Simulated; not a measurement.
# Structure of InGa₃As₄

InGa₃As₄ (space group P4̄3m, No. 215), a = 5.779 Å. This is the relaxed structure, by r²SCAN.

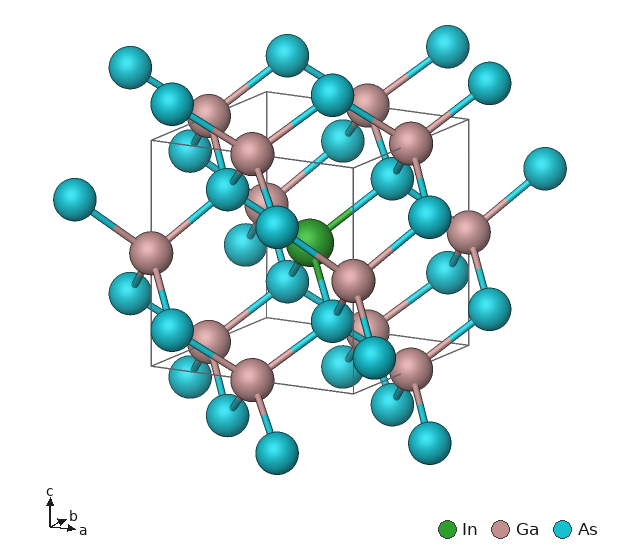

Thin lines mark the conventional cell. Atoms beyond the cell are drawn where they complete the neighbours of those inside.

**How many As atoms surround each In, and how are they arranged?** Four As, at the corners of a regular tetrahedron, 2.60 Å away.

**How many As atoms surround each Ga, and how are they arranged?** Four As, at the corners of a tetrahedron, 2.47 Å away.

**And seen from As: to which atoms is it bound?** To three Ga and one In.

The structure was constructed for the calculation and doesn't come from an experiment.

Measured cost: 77 s on 4 threads of AMD EPYC (Zen 3), shared host (cell relaxation, r2SCAN, InGa3As4, 8 atoms, k-mesh 6×6×6, cutoff 500 eV).
